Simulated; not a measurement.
# CH7GaOSi: two torsions

How does the energy of CH7GaOSi change over two coordinates at once? A grid of runs gives the map.

The runs use an electronic-structure code; RKS SPW92 (LDA)/def2-SVP.

### Step 1. Starting geometry

11 atoms, charge 0, spin multiplicity 1.

Atoms are counted from 1 here; the program's logs count them from 0.

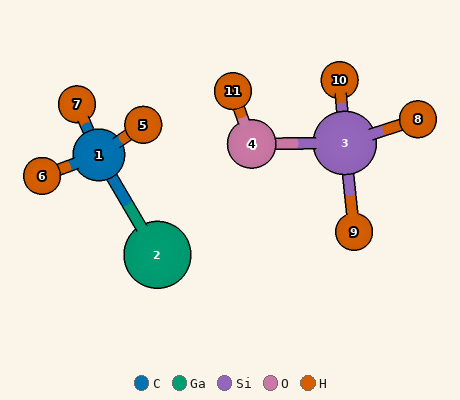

The starting geometry (carbon blue, gallium teal, silicon purple, oxygen pink, hydrogen orange); atoms are numbered from 1 in the order of the file.

Geometry (Å):

```xyz
11
charge 0, multiplicity 1
C    -1.8333    1.2284   -0.8271
Ga   -1.9034   -0.5442    0.2725
Si    1.7644   -1.2129    0.8327
O     0.4717   -0.3435    0.1323
H    -1.2952    2.0299   -0.2684
H    -2.8446    1.6239   -1.0633
H    -1.3072    1.0841   -1.7999
H     2.4835   -0.3635    1.8448
H     1.1142   -2.3917    1.4826
H     2.7377   -1.6446   -0.2299
H     0.6774    0.4772   -0.3559
```

This geometry comes from a loose relaxation at PBE in a small basis, which is not shown.

### Step 2. Relaxing the molecule

input.yaml reads:

```yaml
crystal:
  periodic: [false, false, false]
  atoms:
    - { symbol: C, position_ang: [-1.833282, 1.228383, -0.827113] }
    - { symbol: Ga, position_ang: [-1.903361, -0.544239, 0.272514] }
    - { symbol: Si, position_ang: [1.764383, -1.212914, 0.832725] }
    - { symbol: O, position_ang: [0.471676, -0.343513, 0.132264] }
    - { symbol: H, position_ang: [-1.295163, 2.029881, -0.268401] }
    - { symbol: H, position_ang: [-2.844614, 1.623943, -1.063264] }
    - { symbol: H, position_ang: [-1.307192, 1.084089, -1.799899] }
    - { symbol: H, position_ang: [2.483528, -0.363507, 1.844829] }
    - { symbol: H, position_ang: [1.114174, -2.391689, 1.482634] }
    - { symbol: H, position_ang: [2.737721, -1.644556, -0.229904] }
    - { symbol: H, position_ang: [0.677431, 0.477221, -0.355885] }
basis:
  gaussian: { orbitals: def2-SVP }
hamiltonian:
  xc: lda
output:
  forces: true
relax:
  f_tol: 0.003
  max_steps: 120
```

Started as:

```bash
> dft run input.yaml --threads 1 --pin off --max-ram 2560MiB --backend cpu --events-out ev --progress --plain --runs-dir out
```

Output:

```text
Warning: RAYON_NUM_THREADS=1 ignored (pool sized by the plan → 1); use --threads N
The last accepted step is kept in <dir> (removed where the run ends without a failure and the disk answers)
Engine: dft, aarch64-unknown-linux-gnu
Functional definition: SPW92
  exchange = slater_x
  correlation = pw_c
1258 factors; their error is unknown
mean field evaluation 1: about -63288.3848 eV, gradient 8.0e1 eV
mean field evaluation 2: about -63234.9436 eV, gradient 1.6e2 eV
mean field evaluation 4: about -63301.4028 eV, gradient 1.9e1 eV
mean field evaluation 8: about -63302.2160 eV, gradient 3.2e-1 eV
mean field evaluation 16: about -63302.1491 eV, gradient 2.2e-4 eV
mean field -63302.14910988 eV, -2326.3110720503 hartree, gradient 4.3e-5 eV, S^2 0.000000; 0 other end points of the search recorded, 0 dependent functions left out
the calculation of the forces begins
reference -63302.14914791 eV, -2326.3110734478 hartree; 33, 33 occupied and 80, 80 virtual orbitals, 1258 factors
relax step   1: F+E_penalty+E_count = -63302.14910988 eV  Δ(F+E_penalty+E_count) = +0.000e0 eV  max|allowed force component| = 3.978e-1 eV/Å  Δτ_max = 0.0000 Å  (27 SCF iters, accepted)
these checks for a lower state are left out or cut short: starts, cluster_reference, orbital_swaps, neighbouring_geometries, increment
1258 factors; their error is unknown
mean field -63302.19495767 eV, -2326.3127569254 hartree, gradient 1.5e-5 eV, S^2 0.000000; 0 other end points of the search recorded, 0 dependent functions left out
the calculation of the forces begins
reference -63302.19499514 eV, -2326.3127583027 hartree; 33, 33 occupied and 80, 80 virtual orbitals, 1258 factors
relax step   2: F+E_penalty+E_count = -63302.19495767 eV  Δ(F+E_penalty+E_count) = -4.585e-2 eV  max|allowed force component| = 2.787e-1 eV/Å  Δτ_max = 0.0999 Å  (29 SCF iters, accepted)
these checks for a lower state are left out or cut short: starts, cluster_reference, orbital_swaps, neighbouring_geometries, increment
1258 factors; their error is unknown
mean field evaluation 32: about -63302.1140 eV, gradient 1.2e-5 eV
mean field -63302.11403912 eV, -2326.3097832237 hartree, gradient 1.2e-5 eV, S^2 0.000000; 0 other end points of the search recorded, 0 dependent functions left out
the calculation of the forces begins
reference -63302.11407644 eV, -2326.3097845952 hartree; 33, 33 occupied and 80, 80 virtual orbitals, 1258 factors
relax step   3: F+E_penalty+E_count = -63302.11403912 eV  Δ(F+E_penalty+E_count) = +8.092e-2 eV  max|allowed force component| = 1.412e0 eV/Å  Δτ_max = 0.1628 Å  (30 SCF iters, rejected (line search))
these checks for a lower state are left out or cut short: starts, cluster_reference, orbital_swaps, neighbouring_geometries, increment
1258 factors; their error is unknown
mean field -63302.20968381 eV, -2326.3132981012 hartree, gradient 1.7e-5 eV, S^2 0.000000; 0 other end points of the search recorded, 0 dependent functions left out
the calculation of the forces begins
reference -63302.20972099 eV, -2326.3132994675 hartree; 33, 33 occupied and 80, 80 virtual orbitals, 1258 factors
relax step   4: F+E_penalty+E_count = -63302.20968381 eV  Δ(F+E_penalty+E_count) = -1.473e-2 eV  max|allowed force component| = 6.977e-2 eV/Å  Δτ_max = 0.0778 Å  (28 SCF iters, accepted)
these checks for a lower state are left out or cut short: starts, cluster_reference, orbital_swaps, neighbouring_geometries, increment
1258 factors; their error is unknown
mean field -63302.21032558 eV, -2326.3133216857 hartree, gradient 1.4e-5 eV, S^2 0.000000; 0 other end points of the search recorded, 0 dependent functions left out
the calculation of the forces begins
reference -63302.21036277 eV, -2326.3133230526 hartree; 33, 33 occupied and 80, 80 virtual orbitals, 1258 factors
relax step   5: F+E_penalty+E_count = -63302.21032558 eV  Δ(F+E_penalty+E_count) = -6.418e-4 eV  max|allowed force component| = 3.454e-2 eV/Å  Δτ_max = 0.0071 Å  (30 SCF iters, accepted)
these checks for a lower state are left out or cut short: starts, cluster_reference, orbital_swaps, neighbouring_geometries, increment
1258 factors; their error is unknown
mean field -63302.21046112 eV, -2326.3133266670 hartree, gradient 1.0e-5 eV, S^2 0.000000; 0 other end points of the search recorded, 0 dependent functions left out
the calculation of the forces begins
reference -63302.21049832 eV, -2326.3133280340 hartree; 33, 33 occupied and 80, 80 virtual orbitals, 1258 factors
relax step   6: F+E_penalty+E_count = -63302.21046112 eV  Δ(F+E_penalty+E_count) = -1.355e-4 eV  max|allowed force component| = 1.650e-2 eV/Å  Δτ_max = 0.0043 Å  (23 SCF iters, accepted)
these checks for a lower state are left out or cut short: starts, cluster_reference, orbital_swaps, neighbouring_geometries, increment
1258 factors; their error is unknown
mean field -63302.21054151 eV, -2326.3133296212 hartree, gradient 1.1e-5 eV, S^2 0.000000; 0 other end points of the search recorded, 0 dependent functions left out
the calculation of the forces begins
reference -63302.21057870 eV, -2326.3133309879 hartree; 33, 33 occupied and 80, 80 virtual orbitals, 1258 factors
relax step   7: F+E_penalty+E_count = -63302.21054151 eV  Δ(F+E_penalty+E_count) = -8.039e-5 eV  max|allowed force component| = 1.343e-2 eV/Å  Δτ_max = 0.0048 Å  (23 SCF iters, accepted)
these checks for a lower state are left out or cut short: starts, cluster_reference, orbital_swaps, neighbouring_geometries, increment
1258 factors; their error is unknown
mean field evaluation 64: about -63302.2106 eV, gradient 1.5e-5 eV
mean field -63302.21057779 eV, -2326.3133309544 hartree, gradient 1.5e-5 eV, S^2 0.000000; 0 other end points of the search recorded, 0 dependent functions left out
the calculation of the forces begins
reference -63302.21061498 eV, -2326.3133323211 hartree; 33, 33 occupied and 80, 80 virtual orbitals, 1258 factors
relax step   8: F+E_penalty+E_count = -63302.21057779 eV  Δ(F+E_penalty+E_count) = -3.628e-5 eV  max|allowed force component| = 7.394e-3 eV/Å  Δτ_max = 0.0079 Å  (31 SCF iters, accepted)
these checks for a lower state are left out or cut short: starts, cluster_reference, orbital_swaps, neighbouring_geometries, increment
1258 factors; their error is unknown
mean field -63302.21061809 eV, -2326.3133324355 hartree, gradient 1.5e-5 eV, S^2 0.000000; 0 other end points of the search recorded, 0 dependent functions left out
the calculation of the forces begins
reference -63302.21065529 eV, -2326.3133338026 hartree; 33, 33 occupied and 80, 80 virtual orbitals, 1258 factors
relax step   9: F+E_penalty+E_count = -63302.21061809 eV  Δ(F+E_penalty+E_count) = -4.030e-5 eV  max|allowed force component| = 7.860e-3 eV/Å  Δτ_max = 0.0183 Å  (30 SCF iters, accepted)
these checks for a lower state are left out or cut short: starts, cluster_reference, orbital_swaps, neighbouring_geometries, increment
1258 factors; their error is unknown
mean field -63302.21062695 eV, -2326.3133327611 hartree, gradient 1.5e-5 eV, S^2 0.000000; 0 other end points of the search recorded, 0 dependent functions left out
the calculation of the forces begins
reference -63302.21066414 eV, -2326.3133341276 hartree; 33, 33 occupied and 80, 80 virtual orbitals, 1258 factors
relax step  10: F+E_penalty+E_count = -63302.21062695 eV  Δ(F+E_penalty+E_count) = -8.859e-6 eV  max|allowed force component| = 1.163e-2 eV/Å  Δτ_max = 0.0154 Å  (30 SCF iters, accepted)
these checks for a lower state are left out or cut short: starts, cluster_reference, orbital_swaps, neighbouring_geometries, increment
1258 factors; their error is unknown
mean field -63302.21066861 eV, -2326.3133342918 hartree, gradient 1.2e-5 eV, S^2 0.000000; 0 other end points of the search recorded, 0 dependent functions left out
the calculation of the forces begins
reference -63302.21070579 eV, -2326.3133356583 hartree; 33, 33 occupied and 80, 80 virtual orbitals, 1258 factors
relax step  11: F+E_penalty+E_count = -63302.21066861 eV  Δ(F+E_penalty+E_count) = -4.165e-5 eV  max|allowed force component| = 5.262e-3 eV/Å  Δτ_max = 0.0053 Å  (23 SCF iters, accepted)
these checks for a lower state are left out or cut short: starts, cluster_reference, orbital_swaps, neighbouring_geometries, increment
1258 factors; their error is unknown
mean field -63302.21069916 eV, -2326.3133354147 hartree, gradient 1.5e-5 eV, S^2 0.000000; 0 other end points of the search recorded, 0 dependent functions left out
the calculation of the forces begins
reference -63302.21073634 eV, -2326.3133367809 hartree; 33, 33 occupied and 80, 80 virtual orbitals, 1258 factors
relax step  12: F+E_penalty+E_count = -63302.21069916 eV  Δ(F+E_penalty+E_count) = -3.056e-5 eV  max|allowed force component| = 6.172e-3 eV/Å  Δτ_max = 0.0102 Å  (30 SCF iters, accepted)
these checks for a lower state are left out or cut short: starts, cluster_reference, orbital_swaps, neighbouring_geometries, increment
1258 factors; their error is unknown
mean field evaluation 96: about -63302.2107 eV, gradient 2.6e-5 eV
mean field -63302.21071834 eV, -2326.3133361196 hartree, gradient 1.5e-5 eV, S^2 0.000000; 0 other end points of the search recorded, 0 dependent functions left out
the calculation of the forces begins
reference -63302.21075552 eV, -2326.3133374857 hartree; 33, 33 occupied and 80, 80 virtual orbitals, 1258 factors
relax step  13: F+E_penalty+E_count = -63302.21071834 eV  Δ(F+E_penalty+E_count) = -1.918e-5 eV  max|allowed force component| = 6.538e-3 eV/Å  Δτ_max = 0.0135 Å  (30 SCF iters, accepted)
these checks for a lower state are left out or cut short: starts, cluster_reference, orbital_swaps, neighbouring_geometries, increment
1258 factors; their error is unknown
mean field -63302.21072821 eV, -2326.3133364821 hartree, gradient 1.5e-5 eV, S^2 0.000000; 0 other end points of the search recorded, 0 dependent functions left out
the calculation of the forces begins
reference -63302.21076538 eV, -2326.3133378480 hartree; 33, 33 occupied and 80, 80 virtual orbitals, 1258 factors
relax step  14: F+E_penalty+E_count = -63302.21072821 eV  Δ(F+E_penalty+E_count) = -9.863e-6 eV  max|allowed force component| = 7.347e-3 eV/Å  Δτ_max = 0.0083 Å  (30 SCF iters, accepted)
these checks for a lower state are left out or cut short: starts, cluster_reference, orbital_swaps, neighbouring_geometries, increment
1258 factors; their error is unknown
mean field -63302.21073328 eV, -2326.3133366686 hartree, gradient 2.5e-5 eV, S^2 0.000000; 0 other end points of the search recorded, 0 dependent functions left out
the calculation of the forces begins
reference -63302.21077045 eV, -2326.3133380345 hartree; 33, 33 occupied and 80, 80 virtual orbitals, 1258 factors
relax step  15: F+E_penalty+E_count = -63302.21073328 eV  Δ(F+E_penalty+E_count) = -5.077e-6 eV  max|allowed force component| = 7.087e-3 eV/Å  Δτ_max = 0.0040 Å  (22 SCF iters, accepted)
these checks for a lower state are left out or cut short: starts, cluster_reference, orbital_swaps, neighbouring_geometries, increment
1258 factors; their error is unknown
mean field -63302.21073820 eV, -2326.3133368495 hartree, gradient 1.2e-5 eV, S^2 0.000000; 0 other end points of the search recorded, 0 dependent functions left out
the calculation of the forces begins
reference -63302.21077537 eV, -2326.3133382152 hartree; 33, 33 occupied and 80, 80 virtual orbitals, 1258 factors
relax step  16: F+E_penalty+E_count = -63302.21073820 eV  Δ(F+E_penalty+E_count) = -4.921e-6 eV  max|allowed force component| = 4.071e-3 eV/Å  Δτ_max = 0.0042 Å  (23 SCF iters, accepted)
these checks for a lower state are left out or cut short: starts, cluster_reference, orbital_swaps, neighbouring_geometries, increment
1258 factors; their error is unknown
mean field -63302.21074090 eV, -2326.3133369487 hartree, gradient 2.2e-5 eV, S^2 0.000000; 0 other end points of the search recorded, 0 dependent functions left out
the calculation of the forces begins
reference -63302.21077807 eV, -2326.3133383144 hartree; 33, 33 occupied and 80, 80 virtual orbitals, 1258 factors
relax step  17: F+E_penalty+E_count = -63302.21074090 eV  Δ(F+E_penalty+E_count) = -2.700e-6 eV  max|allowed force component| = 1.750e-3 eV/Å  Δτ_max = 0.0036 Å  (22 SCF iters, accepted)
1258 factors; their error is unknown
mean field evaluation 128: about -63240.5050 eV, gradient 1.6e2 eV
mean field -63302.21074090 eV, -2326.3133369487 hartree, gradient 2.1e-5 eV, S^2 0.000000; 1 other end points of the search recorded, 0 dependent functions left out
the calculation of the forces begins
reference -63302.21077807 eV, -2326.3133383144 hartree; 33, 33 occupied and 80, 80 virtual orbitals, 1258 factors
Total energy: -63302.21077807 eV, -2326.3133383144 hartree
Atom 0 at    -1.742381     1.161521    -0.804002 Å, force    -0.000389    -0.000402     0.000358 eV/Å
Atom 1 at    -1.791544    -0.586586     0.263031 Å, force    -0.000893    -0.000378     0.000053 eV/Å
Atom 2 at     1.695018    -1.170423     0.802722 Å, force    -0.000103    -0.001750     0.001636 eV/Å
Atom 3 at     0.394202    -0.274761     0.191208 Å, force     0.000581     0.001143    -0.001168 eV/Å
Atom 4 at    -1.237189     1.960746    -0.207633 Å, force     0.000055     0.000822     0.000262 eV/Å
Atom 5 at    -2.738531     1.559291    -1.096456 Å, force    -0.000007     0.000110    -0.000027 eV/Å
Atom 6 at    -1.161726     1.016901    -1.748180 Å, force     0.000246     0.000179    -0.000759 eV/Å
Atom 7 at     2.483248    -0.336058     1.775076 Å, force     0.000945     0.000624     0.000521 eV/Å
Atom 8 at     1.042275    -2.336555     1.476912 Å, force     0.000139    -0.000156    -0.000064 eV/Å
Atom 9 at     2.592332    -1.609270    -0.322094 Å, force     0.000823    -0.000478    -0.000629 eV/Å
Atom 10 at     0.529596     0.558291    -0.310084 Å, force    -0.001394     0.000285    -0.000182 eV/Å
Dipole moment:     0.673270     0.213783    -0.095043 e Å
```

Run time: 44 s. Hardware: 1 thread of Arm Neoverse V2, shared host; peak memory 0.15 GiB.

Along the way: (the energy doesn't fall at every step)

```csv
step,energy from step 1 (eV),largest force component (eV/Å)
1,0.0000,0.3978
2,-0.0458,0.2787
3,0.0351,1.4124
4,-0.0606,0.0698
5,-0.0612,0.0345
6,-0.0614,0.0165
7,-0.0614,0.0134
8,-0.0615,0.0074
9,-0.0615,0.0079
10,-0.0615,0.0116
11,-0.0616,0.0053
12,-0.0616,0.0062
13,-0.0616,0.0065
14,-0.0616,0.0073
15,-0.0616,0.0071
16,-0.0616,0.0041
17,-0.0616,0.0018
```

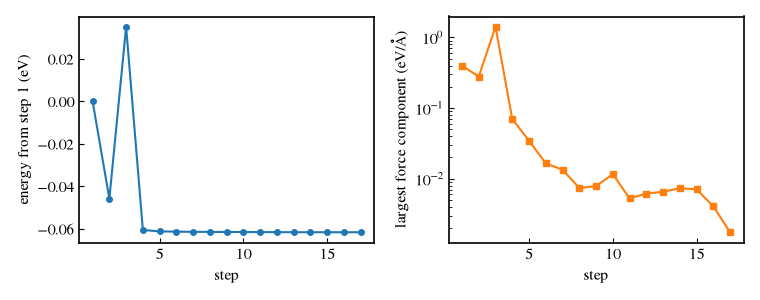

Energy and force, step by step.

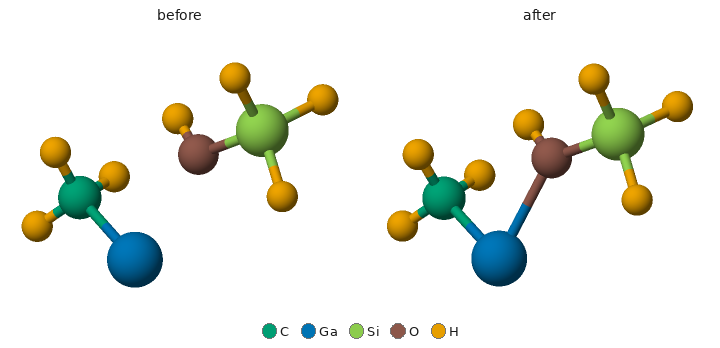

Before and after, at one scale.

Close pairs (by a distance rule), those that changed most:

```csv
bond,before (Å),after (Å),change (Å)
Ga2–O4,2.388,2.209,-0.179
C1–Ga2,2.087,2.049,-0.039
Si3–O4,1.708,1.694,-0.014
O4–H11,0.977,0.982,+0.005
C1–H7,1.115,1.118,+0.003
C1–H5,1.115,1.118,+0.002
Si3–H9,1.495,1.497,+0.002
C1–H6,1.111,1.112,+0.000
```

### Step 3. Plan of the scan

The axes are (1) dihedral C1–Ga2–O4–Si3: 18 values from −180 to 160 °, periodic; (2) dihedral H8–Si3–O4–Ga2: 17 values from −210.0 to −30.0 °.

Nothing else is relaxed (all other coordinates rigid). Energies count from the relaxed molecule at the same level. Points are written as (first, second).

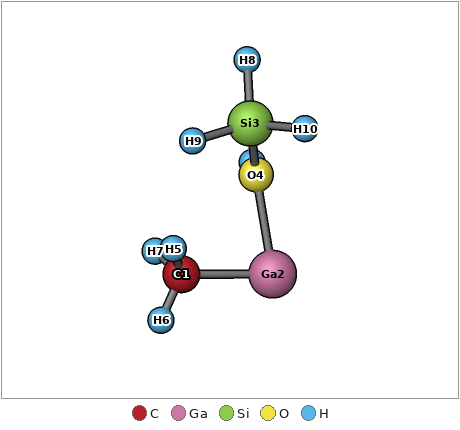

The geometry at (80°, −187.5°).

Below, 3 of the grid's runs; all are launched alike.

### Step 4. Grid point (80°, −187.5°)

input.yaml reads:

```yaml
crystal:
  periodic: [false, false, false]
  atoms:
    - { symbol: C, position_ang: [-2.042851, -0.577569, 1.451135] }
    - { symbol: Ga, position_ang: [-0.811, -2.046361, 0.728607] }
    - { symbol: Si, position_ang: [1.435945, 0.711938, 1.090919] }
    - { symbol: O, position_ang: [0.394202, -0.274761, 0.191208] }
    - { symbol: H, position_ang: [-1.505228, 0.029813, 2.220345] }
    - { symbol: H, position_ang: [-2.978659, -0.943833, 1.926718] }
    - { symbol: H, position_ang: [-2.347781, 0.10766, 0.622263] }
    - { symbol: H, position_ang: [2.143421, 1.678863, 0.181261] }
    - { symbol: H, position_ang: [0.525489, 1.41719, 2.047035] }
    - { symbol: H, position_ang: [2.45174, -0.132554, 1.810617] }
    - { symbol: H, position_ang: [0.226881, -0.116389, -0.763006] }
basis:
  gaussian: { orbitals: def2-SVP }
hamiltonian:
  xc: lda
output:
  forces: true
```

Started as:

```bash
> dft run input.yaml --threads 1 --pin off --max-ram 2560MiB --backend cpu --events-out ev --progress --plain --runs-dir out
```

Output:

```text
Warning: RAYON_NUM_THREADS=1 ignored (pool sized by the plan → 1); use --threads N
[... 4 set-up lines as earlier in the session ...]
1258 factors; their error is unknown
mean field evaluation 1: about -63288.1334 eV, gradient 8.1e1 eV
mean field evaluation 2: about -63226.6552 eV, gradient 1.6e2 eV
mean field evaluation 4: about -63300.9921 eV, gradient 2.2e1 eV
mean field evaluation 8: about -63301.9869 eV, gradient 7.2e-2 eV
mean field evaluation 16: about -63301.9242 eV, gradient 6.7e-5 eV
mean field -63301.92417847 eV, -2326.3028059736 hartree, gradient 4.6e-5 eV, S^2 0.000000; 0 other end points of the search recorded, 0 dependent functions left out
the calculation of the forces begins
reference -63301.92421547 eV, -2326.3028073331 hartree; 33, 33 occupied and 80, 80 virtual orbitals, 1258 factors
Total energy: -63301.92421547 eV, -2326.3028073331 hartree
Atom 0 at    -2.042851    -0.577569     1.451135 Å, force    -0.153430    -0.288179     0.095334 eV/Å
Atom 1 at    -0.811000    -2.046361     0.728607 Å, force    -0.333020     0.046777     0.184300 eV/Å
Atom 2 at     1.435945     0.711938     1.090919 Å, force    -0.195092     0.093358     0.033973 eV/Å
Atom 3 at     0.394202    -0.274761     0.191208 Å, force     0.377582     0.022904    -0.567926 eV/Å
Atom 4 at    -1.505228     0.029813     2.220345 Å, force     0.023587     0.029980    -0.102752 eV/Å
Atom 5 at    -2.978659    -0.943833     1.926718 Å, force    -0.043999    -0.038783     0.023643 eV/Å
Atom 6 at    -2.347781     0.107660     0.622263 Å, force     0.125274    -0.002242     0.042061 eV/Å
Atom 7 at     2.143421     1.678863     0.181261 Å, force    -0.051989    -0.021038    -0.042156 eV/Å
Atom 8 at     0.525489     1.417190     2.047035 Å, force     0.149942     0.147039     0.170400 eV/Å
Atom 9 at     2.451740    -0.132554     1.810617 Å, force    -0.108592    -0.047477    -0.054778 eV/Å
Atom 10 at     0.226881    -0.116389    -0.763006 Å, force     0.209735     0.057661     0.217901 eV/Å
Dipole moment:     0.366728     0.631008    -0.249565 e Å
```

Run time: 2.1 s. Hardware: 1 thread of Arm Neoverse V2, shared host; peak memory 0.14 GiB.

Energy on the map's scale: 287 meV.

(Continued in part 2 of 2.)
